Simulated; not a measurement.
## Molecular dynamics, with input and output: Si₅H₁₂O₄ (part 2 of 2)

Continued. System: Si₅H₁₂O₄. Method: RHF/STO-3G. It belongs to a series of runs on one base structure; here: dynamics from the start.

Geometry of the input (Å):
```
Si -0.6353  -0.5167  0.1769
O  -0.5397  -0.8473  1.7597
Si -0.8786  0.1200  3.0519
H  -2.2802  0.3458  3.1703
H  -0.4173  -0.5405  4.2250
H  -0.2214  1.3796  2.9410
O  0.7992  -0.0943  -0.4338
Si 2.1782  -0.9611  -0.6686
H  1.9438  -2.0923  -1.5031
H  3.1374  -0.1139  -1.2902
H  2.7022  -1.4265  0.5726
O  -1.6527  0.7249  -0.0109
Si -2.2178  1.4563  -1.3746
H  -3.2810  0.6964  -1.9429
H  -2.7070  2.7447  -1.0205
H  -1.1942  1.5979  -2.3559
O  -1.1687  -1.8444  -0.5806
Si -1.7809  -3.2386  0.0495
H  -0.7726  -3.9758  0.7352
H  -2.8456  -2.9730  0.9590
H  -2.2783  -4.0264  -1.0261
```

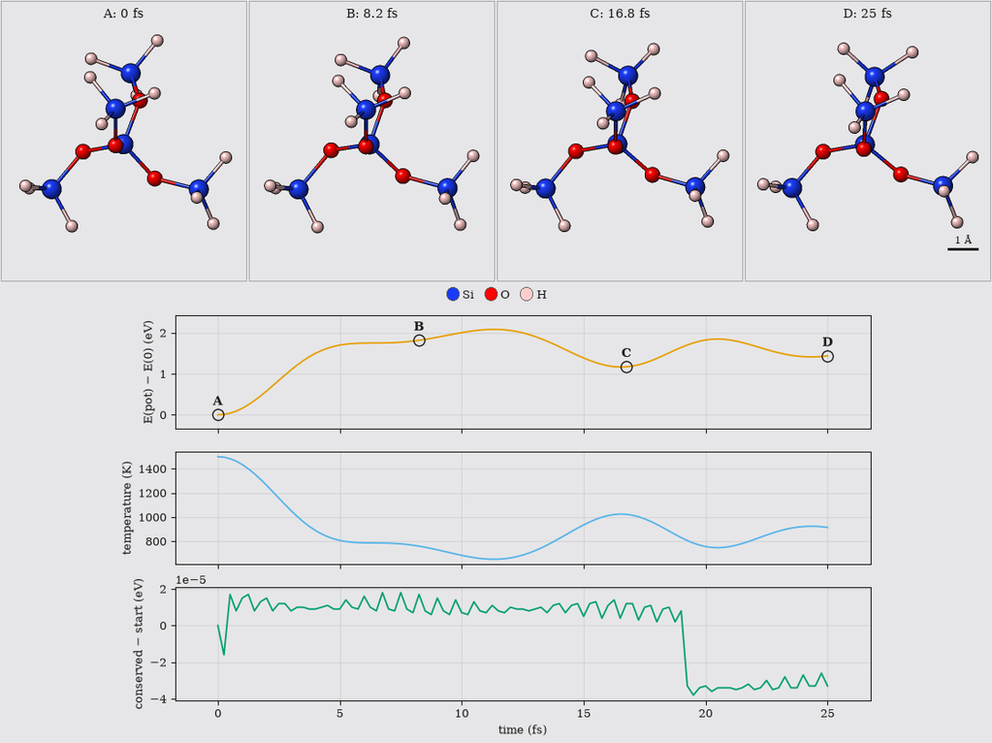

*Frames of the molecular dynamics (ball-and-stick, seen at a tilt) above the curves, on which the letters mark them.*

The trajectory kept here has 101 frames over 25 fs. The temperature starts at 1500 K, ranges from 652 to 1500 K and averages 869 K over the second half. The potential energy ends 1.436 eV above its first value. The conserved quantity stays within 5.6e-05 eV. After an unweighted best fit of the last frame on the first, the root-mean-square displacement is 0.33 Å, and H6 has moved furthest (0.92 Å).

```
Total energy: -47091.15116397 eV, -1730.5678857473 hartree
Atom 0 at    -0.721182    -0.500678     0.145585 Å, force    -0.318042    -1.440597     0.666769 eV/Å
Atom 1 at    -0.667118    -0.926876     1.760718 Å, force    -0.420679     1.265602    -0.019732 eV/Å
Atom 2 at    -0.838894     0.262129     3.000863 Å, force     1.237933    -2.780500    -1.040483 eV/Å
Atom 3 at    -2.166302     0.056135     3.494459 Å, force     0.090035     0.727964     0.092260 eV/Å
Atom 4 at     0.106465    -0.161604     4.145367 Å, force    -1.410486     1.476775    -2.190363 eV/Å
Atom 5 at    -0.661288     1.447084     2.156097 Å, force     0.064494    -0.023773     1.929201 eV/Å
Atom 6 at     0.799446    -0.245446    -0.320297 Å, force    -0.781539     1.650368    -0.035042 eV/Å
Atom 7 at     2.116988    -1.123755    -0.599106 Å, force     2.199577     0.427741    -1.218716 eV/Å
Atom 8 at     1.938550    -2.335887    -1.337727 Å, force    -0.281082     0.435851    -0.325578 eV/Å
Atom 9 at     3.102640    -0.216005    -1.262128 Å, force    -1.267445    -1.248502     0.580255 eV/Å
Atom 10 at     2.744573    -1.589553     0.568318 Å, force     0.075921     0.092942     0.806184 eV/Å
Atom 11 at    -1.776437     0.780659    -0.032156 Å, force     2.012366    -2.591058     1.272747 eV/Å
Atom 12 at    -2.302721     1.646877    -1.291980 Å, force     0.612878     0.786573    -0.981875 eV/Å
Atom 13 at    -3.431284     0.994419    -1.839183 Å, force    -0.392543     0.134856    -0.243462 eV/Å
Atom 14 at    -2.579215     2.976421    -0.833875 Å, force    -0.223959    -0.310049    -0.137247 eV/Å
Atom 15 at    -1.267750     1.731784    -2.283518 Å, force    -0.347598     0.009701     0.027774 eV/Å
Atom 16 at    -1.017272    -1.924602    -0.693763 Å, force    -0.359651     2.331300     0.551207 eV/Å
Atom 17 at    -1.584956    -3.291824    -0.000337 Å, force    -0.975925    -0.961830    -0.565222 eV/Å
Atom 18 at    -0.603075    -3.958959     0.755687 Å, force     0.439141    -0.256641     0.202045 eV/Å
Atom 19 at    -2.668716    -3.005155     0.892099 Å, force    -0.029223    -0.199733    -0.319942 eV/Å
Atom 20 at    -1.989194    -4.149912    -1.110827 Å, force     0.075828     0.473009     0.949219 eV/Å
Dipole moment:    -0.212225     0.334589     0.114676 e Å
```

## Trajectory as extended XYZ (Å, eV, eV/Å), 10 of the 101 frames kept, from step=0 to step=100
```
21
Properties=species:S:1:pos:R:3:forces:R:3 step=0 time_fs=0.0 energy=-47092.58728 temperature=1500.0
Si   -0.6353   -0.5167    0.1769    0.0023  -0.0003  -0.0004
O    -0.5397   -0.8473    1.7597   -0.0007   0.0012  -0.0003
Si   -0.8786    0.1200    3.0519    0.0002   0.0006   0.0000
H    -2.2802    0.3458    3.1703   -0.0004   0.0001  -0.0003
H    -0.4173   -0.5405    4.2250   -0.0001   0.0006   0.0002
H    -0.2214    1.3796    2.9410   -0.0007   0.0004  -0.0001
O     0.7992   -0.0943   -0.4338   -0.0004   0.0018   0.0000
Si    2.1782   -0.9611   -0.6686   -0.0001   0.0001   0.0003
H     1.9438   -2.0923   -1.5031   -0.0008  -0.0002  -0.0019
H     3.1374   -0.1139   -1.2902   -0.0002   0.0001   0.0004
H     2.7022   -1.4265    0.5726    0.0007  -0.0011  -0.0007
O    -1.6527    0.7249   -0.0109    0.0012  -0.0046   0.0020
Si   -2.2178    1.4563   -1.3746   -0.0004   0.0008  -0.0015
H    -3.2810    0.6964   -1.9429    0.0015   0.0001  -0.0004
H    -2.7070    2.7447   -1.0205   -0.0015   0.0005   0.0005
H    -1.1942    1.5979   -2.3559    0.0002   0.0008   0.0012
O    -1.1687   -1.8444   -0.5806    0.0003  -0.0005   0.0010
Si   -1.7809   -3.2386    0.0495    0.0000  -0.0017   0.0000
H    -0.7726   -3.9758    0.7352   -0.0011   0.0004   0.0008
H    -2.8456   -2.9730    0.9590    0.0001   0.0010  -0.0008
H    -2.2783   -4.0264   -1.0261   -0.0002  -0.0001   0.0000
21
Properties=species:S:1:pos:R:3:forces:R:3 step=11 time_fs=2.8 energy=-47091.61732 temperature=1105.1
Si   -0.6604   -0.5169    0.1638    1.6304   0.3645   1.8577
O    -0.5762   -0.8298    1.7638    0.7720  -1.2398  -1.5750
Si   -0.8553    0.1118    3.0244   -2.2299  -0.6446   3.6275
H    -2.2890    0.3076    3.1398    0.6938  -0.1695   0.0588
H    -0.3649   -0.3000    4.3643   -0.4807  -0.5108  -1.7750
H    -0.3109    1.3381    2.9667    1.1966   2.5981  -0.7989
O     0.7828   -0.1211   -0.4133    0.9348   0.0167  -0.3173
Si    2.1830   -0.9828   -0.6681   -2.9248  -1.4318   3.3644
H     1.9503   -2.0750   -1.5119   -0.0923  -0.7653  -0.2983
H     3.0506   -0.1896   -1.2603    2.6566   2.3713  -1.6614
H     2.7004   -1.4170    0.6375   -0.3014   0.1701  -1.1990
O    -1.6513    0.7081    0.0129   -1.3703   1.8221  -1.5329
Si   -2.2222    1.4849   -1.3711   -1.3204  -1.6967   0.5114
H    -3.3550    0.7178   -1.9589    1.3481   0.7608   0.7058
H    -2.7241    2.7604   -1.0178    0.0825   0.2207   0.1448
H    -1.2247    1.6111   -2.3636    0.3304   0.0411  -0.1535
O    -1.1321   -1.8150   -0.5764   -1.3142  -3.1369  -0.6042
Si   -1.7594   -3.2496    0.0384    2.0806   1.1865   1.5196
H    -0.7162   -4.0133    0.7676   -1.1023   0.8705  -0.7934
H    -2.8260   -2.9436    0.9175   -0.1541  -0.0108   0.2774
H    -2.2652   -4.0331   -0.9694   -0.4354  -0.8162  -1.3587
21
Properties=species:S:1:pos:R:3:forces:R:3 step=22 time_fs=5.5 energy=-47090.84989 temperature=792.6
Si   -0.6814   -0.5161    0.1553    2.6863   0.7860   2.9359
O    -0.6092   -0.8179    1.7609    1.4019  -2.2535  -2.6210
Si   -0.8373    0.1027    3.0060   -2.2457   1.8967   5.8844
H    -2.2752    0.2637    3.1120    0.6201  -0.1918   0.2574
H    -0.3290   -0.0793    4.4422   -0.6830  -1.4161  -2.6918
H    -0.3624    1.3798    2.9642    0.8361   1.9640  -1.3249
O     0.7705   -0.1478   -0.3941    1.5522   0.1383  -0.5206
Si    2.1810   -1.0075   -0.6598   -2.6215  -0.3101   2.8196
H     1.9538   -2.0831   -1.5301   -0.0751  -0.8162  -0.1191
H     3.0482   -0.1900   -1.2830    1.8779   1.6813  -1.0718
H     2.6889   -1.4025    0.6625   -0.2072  -0.0023  -1.2955
O    -1.6559    0.6993    0.0300   -2.2092   2.9857  -2.4543
Si   -2.2298    1.5093   -1.3662   -1.3464  -2.0219   0.9593
H    -3.3839    0.7642   -1.9513    1.4842   0.7018   0.7610
H    -2.7380    2.7832   -1.0103    0.2158   0.1979   0.1923
H    -1.2444    1.6256   -2.3760    0.3208   0.0358  -0.0224
O    -1.1013   -1.7995   -0.5749   -2.1269  -5.2230  -1.2061
Si   -1.7330   -3.2577    0.0308    1.9092   1.5653   1.2256
H    -0.6963   -4.0216    0.7735   -1.1233   0.9420  -0.8367
H    -2.8112   -2.9147    0.8854   -0.0616  -0.0928   0.3303
H    -2.2657   -4.0658   -0.9570   -0.2046  -0.5673  -1.2015
21
Properties=species:S:1:pos:R:3:forces:R:3 step=33 time_fs=8.2 energy=-47090.76985 temperature=760.0
Si   -0.6957   -0.5134    0.1541    2.6314   0.7759   2.5843
O    -0.6360   -0.8159    1.7466    1.7135  -2.4932  -2.0625
Si   -0.8249    0.0987    3.0022   -1.1329   5.4162   5.0376
H    -2.2410    0.2133    3.0938   -0.1502  -0.0677   0.5461
H    -0.3161    0.0905    4.4271   -0.3616  -2.1767  -2.1185
H    -0.3853    1.4861    2.9153   -0.1450  -0.7935  -1.3692
O     0.7650   -0.1738   -0.3774    1.7037   0.3457  -0.6084
Si    2.1725   -1.0328   -0.6448   -0.6096   1.9706  -0.7001
H     1.9550   -2.1187   -1.5511    0.0410  -0.1933   0.5049
H     3.1083   -0.1348   -1.3404   -0.7140  -0.7646   0.8298
H     2.6711   -1.3888    0.6440    0.2432  -0.4209  -0.2667
O    -1.6703    0.7037    0.0362   -2.1520   2.9722  -2.6637
Si   -2.2405    1.5288   -1.3589   -0.0459  -1.0170   1.3361
H    -3.3630    0.8337   -1.9182    0.3264  -0.1166   0.1634
H    -2.7440    2.8126   -0.9960    0.3688  -0.0301   0.1470
H    -1.2533    1.6413   -2.3884    0.0354  -0.0031   0.3320
O    -1.0798   -1.8070   -0.5787   -2.0852  -5.1078  -1.3463
Si   -1.7021   -3.2619    0.0261   -0.3323   1.2625  -0.5051
H    -0.7138   -3.9983    0.7515   -0.0822   0.2014  -0.0899
H    -2.7980   -2.8896    0.8647    0.2027  -0.2627   0.2028
H    -2.2719   -4.1164   -0.9846    0.5449   0.5028   0.0464
21
Properties=species:S:1:pos:R:3:forces:R:3 step=44 time_fs=11.0 energy=-47090.50907 temperature=653.8
Si   -0.7033   -0.5088    0.1593    1.6742   0.2854   0.8604
O    -0.6551   -0.8249    1.7237    1.6985  -1.9009   0.1772
Si   -0.8156    0.1082    3.0107   -0.9121   6.2110   0.9609
H    -2.2122    0.1606    3.0952   -0.8646   0.0804   0.7883
H    -0.3146    0.1834    4.3402    0.5685  -2.3359   0.0352
H    -0.4117    1.5678    2.8183   -0.5831  -2.3446  -0.8974
O     0.7672   -0.1983   -0.3633    1.3590   0.6221  -0.5936
Si    2.1621   -1.0533   -0.6314    0.3035   2.7245  -3.1981
H     1.9574   -2.1615   -1.5543    0.1009   0.3652   0.9472
H     3.1476   -0.1026   -1.3714   -1.8669  -1.8623   1.6605
H     2.6622   -1.3901    0.6165    0.7022  -0.7636   0.9144
O    -1.6941    0.7212    0.0305   -1.2105   1.8242  -2.1581
Si   -2.2513    1.5458   -1.3481    1.5863   0.4535   1.5545
H    -3.3323    0.8982   -1.8801   -1.3742  -1.1386  -0.6974
H    -2.7370    2.8411   -0.9765    0.4255  -0.1958   0.0858
H    -1.2606    1.6569   -2.3893   -0.1678  -0.0329   0.5453
O    -1.0676   -1.8368   -0.5885   -1.3044  -2.8042  -1.0581
Si   -1.6721   -3.2628    0.0202   -2.6595   0.9096  -1.7641
H    -0.7333   -3.9688    0.7273    1.2328  -0.8044   0.9065
H    -2.7780   -2.8739    0.8514    0.3337  -0.4140   0.1118
H    -2.2595   -4.1504   -1.0122    0.9582   1.1214   0.8191
21
Properties=species:S:1:pos:R:3:forces:R:3 step=56 time_fs=14.0 energy=-47090.92535 temperature=823.3
Si   -0.7068   -0.5029    0.1672    0.4435  -0.3268  -1.5007
O    -0.6673   -0.8444    1.7001    1.4041  -0.9175   2.9330
Si   -0.8087    0.1362    3.0223   -2.3414   4.2098  -3.9938
H    -2.2130    0.1063    3.1289   -0.5597   0.2028   0.8644
H    -0.2867    0.1907    4.2521    1.7963  -1.8567   2.6103
H    -0.4628    1.5656    2.6770   -0.4544  -2.0867  -0.1609
O     0.7764   -0.2216   -0.3510    0.5017   1.0128  -0.4652
Si    2.1517   -1.0680   -0.6254    0.7095   1.8074  -2.4169
H     1.9637   -2.1948   -1.5209    0.0176   0.3688   0.7615
H     3.1182   -0.1397   -1.3406   -1.4375  -1.4289   1.2433
H     2.6792   -1.4213    0.6193    0.5022  -0.5866   0.6184
O    -1.7260    0.7493    0.0135    0.3824  -0.1444  -0.8659
Si   -2.2589    1.5654   -1.3320    1.0237   0.7917   0.6110
H    -3.3499    0.9253   -1.8646   -1.2882  -0.9620  -0.6798
H    -2.7124    2.8650   -0.9515    0.3043  -0.0901   0.0727
H    -1.2744    1.6728   -2.3692   -0.0356  -0.0228   0.3548
O    -1.0607   -1.8831   -0.6047   -0.1173   0.8506  -0.7754
Si   -1.6468   -3.2614    0.0090   -2.6561  -0.4496  -0.6927
H    -0.7086   -3.9662    0.7346    1.0128  -0.6975   0.7638
H    -2.7436   -2.8735    0.8422    0.1167  -0.4391   0.1912
H    -2.2088   -4.1444   -1.0120    0.6755   0.7647   0.5267
21
Properties=species:S:1:pos:R:3:forces:R:3 step=67 time_fs=16.8 energy=-47091.41664 temperature=1023.3
Si   -0.7087   -0.4984    0.1708   -0.3162  -0.7873  -2.7621
O    -0.6717   -0.8669    1.6916    0.9740  -0.1123   4.1135
Si   -0.8084    0.1731    3.0235   -2.9010   0.5995  -3.4593
H    -2.2335    0.0644    3.1918    0.3773   0.3989   0.7139
H    -0.1998    0.1270    4.2546    1.2370  -1.1898   1.0922
H    -0.5258    1.4892    2.5395    0.0652  -0.0996   0.1293
O     0.7872   -0.2381   -0.3420   -0.4190   1.3979  -0.2904
Si    2.1438   -1.0769   -0.6261    0.0344  -0.5144   0.9567
H     1.9699   -2.2129   -1.4626   -0.1526  -0.1548   0.0815
H     3.0412   -0.2238   -1.2684    0.6393   0.5520  -0.3943
H     2.7128   -1.4714    0.6432   -0.1541  -0.0473  -0.5773
O    -1.7536    0.7745   -0.0063    1.7942  -1.9561   0.6505
Si   -2.2634    1.5853   -1.3157   -1.2604   0.1364  -1.0847
H    -3.4107    0.9162   -1.8741    0.3793   0.1715   0.1161
H    -2.6785    2.8838   -0.9257    0.0894   0.1713   0.0966
H    -1.2879    1.6865   -2.3378    0.2884   0.0124  -0.0823
O    -1.0552   -1.9221   -0.6233    0.7761   3.7638  -0.7099
Si   -1.6304   -3.2612   -0.0028   -0.7689  -1.8703   1.9858
H    -0.6504   -3.9880    0.7679   -0.3254   0.2567  -0.2875
H    -2.7079   -2.8894    0.8411   -0.2566  -0.3569   0.3271
H    -2.1379   -4.1118   -0.9940   -0.1005  -0.3715  -0.6152
21
Properties=species:S:1:pos:R:3:forces:R:3 step=78 time_fs=19.5 energy=-47090.83255 temperature=785.5
Si   -0.7112   -0.4959    0.1675   -0.6477  -1.1803  -2.5071
O    -0.6717   -0.8899    1.7012    0.4918   0.5211   3.5674
Si   -0.8153    0.2115    3.0165   -1.8567  -3.3205  -0.2169
H    -2.2415    0.0371    3.2801    0.9582   0.6460   0.4218
H    -0.0718    0.0217    4.2925   -0.4519  -0.0747  -1.8673
H    -0.5866    1.4104    2.4046    0.5170   2.1144  -0.1034
O     0.7962   -0.2484   -0.3342   -1.0821   1.6922  -0.1334
Si    2.1358   -1.0870   -0.6244   -1.1165  -2.7121   3.6410
H     1.9707   -2.2364   -1.4013   -0.3059  -0.6278  -0.5565
H     2.9885   -0.2869   -1.2112    2.8168   2.5640  -2.0363
H     2.7416   -1.5235    0.6483   -0.5773   0.3705  -1.1125
O    -1.7732    0.7911   -0.0232    2.6795  -3.1983   1.8285
Si   -2.2709    1.6057   -1.3021   -2.5516  -0.0991  -2.2811
H    -3.4600    0.9120   -1.8805    1.3783   0.9114   0.5953
H    -2.6413    2.9084   -0.8966   -0.0922   0.2744   0.0794
H    -1.2916    1.7006   -2.3089    0.4174   0.0329  -0.3655
O    -1.0464   -1.9445   -0.6451    1.0572   5.1064  -0.5463
Si   -1.6161   -3.2657   -0.0097    0.5533  -2.3239   3.6139
H    -0.6020   -4.0021    0.7922   -1.0859   0.7871  -0.9179
H    -2.6809   -2.9183    0.8513   -0.4527  -0.2774   0.2967
H    -2.0699   -4.0919   -0.9973   -0.6489  -1.2062  -1.3997
21
Properties=species:S:1:pos:R:3:forces:R:3 step=89 time_fs=22.2 energy=-47090.95116 temperature=833.8
Si   -0.7154   -0.4965    0.1579   -0.6376  -1.4289  -1.1167
O    -0.6695   -0.9106    1.7266    0.0280   0.9832   1.9298
Si   -0.8269    0.2420    3.0082   -0.1375  -4.1571   0.5630
H    -2.2172    0.0328    3.3839    0.7782   0.7762   0.1729
H     0.0423   -0.0866    4.2692   -1.4634   0.9620  -2.9186
H    -0.6307    1.3994    2.2691    0.3866   1.7355   0.5546
O     0.8005   -0.2510   -0.3272   -1.2345   1.8057  -0.0430
Si    2.1257   -1.1034   -0.6143    0.5963  -1.5704   2.0815
H     1.9608   -2.2804   -1.3583   -0.3487  -0.3685  -0.6537
H     3.0246   -0.2696   -1.2184    1.2165   1.0501  -1.0484
H     2.7510   -1.5634    0.6167   -0.4808   0.4110  -0.5282
O    -1.7810    0.7935   -0.0322    2.7563  -3.4345   2.0569
Si   -2.2846    1.6259   -1.2942   -1.8335   0.2478  -2.3089
H    -3.4634    0.9383   -1.8672    1.0835   0.8823   0.4549
H    -2.6070    2.9418   -0.8648   -0.1803   0.0437  -0.0201
H    -1.2816    1.7157   -2.2919    0.1213   0.0236  -0.2494
O    -1.0331   -1.9444   -0.6693    0.5836   4.4554  -0.0696
Si   -1.6008   -3.2761   -0.0079    0.2661  -2.1542   2.3501
H    -0.5897   -3.9899    0.7858   -0.7919   0.5712  -0.7200
H    -2.6693   -2.9574    0.8714   -0.3181  -0.2402   0.0191
H    -2.0228   -4.1108   -1.0457   -0.3902  -0.5938  -0.5063
21
Properties=species:S:1:pos:R:3:forces:R:3 step=100 time_fs=25.0 energy=-47091.15116 temperature=915.2
Si   -0.7212   -0.5007    0.1456   -0.3180  -1.4406   0.6668
O    -0.6671   -0.9269    1.7607   -0.4207   1.2656  -0.0197
Si   -0.8389    0.2621    3.0009    1.2379  -2.7805  -1.0405
H    -2.1663    0.0561    3.4945    0.0900   0.7280   0.0923
H     0.1065   -0.1616    4.1454   -1.4105   1.4768  -2.1904
H    -0.6613    1.4471    2.1561    0.0645  -0.0238   1.9292
O     0.7994   -0.2454   -0.3203   -0.7815   1.6504  -0.0350
Si    2.1170   -1.1238   -0.5991    2.1996   0.4277  -1.2187
H     1.9386   -2.3359   -1.3377   -0.2811   0.4359  -0.3256
H     3.1026   -0.2160   -1.2621   -1.2674  -1.2485   0.5803
H     2.7446   -1.5896    0.5683    0.0759   0.0929   0.8062
O    -1.7764    0.7807   -0.0322    2.0124  -2.5911   1.2727
Si   -2.3027    1.6469   -1.2920    0.6129   0.7866  -0.9819
H    -3.4313    0.9944   -1.8392   -0.3925   0.1349  -0.2435
H    -2.5792    2.9764   -0.8339   -0.2240  -0.3100  -0.1372
H    -1.2678    1.7318   -2.2835   -0.3476   0.0097   0.0278
O    -1.0173   -1.9246   -0.6938   -0.3597   2.3313   0.5512
Si   -1.5850   -3.2918   -0.0003   -0.9759  -0.9618  -0.5652
H    -0.6031   -3.9590    0.7557    0.4391  -0.2566   0.2020
H    -2.6687   -3.0052    0.8921   -0.0292  -0.1997  -0.3199
H    -1.9892   -4.1499   -1.1108    0.0758   0.4730   0.9492
```

A run of the calculation behind this (21 atoms in its input) took 7.3 min (wall time) on one thread of Intel Xeon Platinum 8488C (Sapphire Rapids), with a peak memory of 0.24 GiB. Command: `dft run input.yaml --threads 1 --pin off --max-ram 2048MiB --backend cpu --events-out ev --progress --plain --runs-dir out`. The host was shared, so the time is rough. The program was a development build.
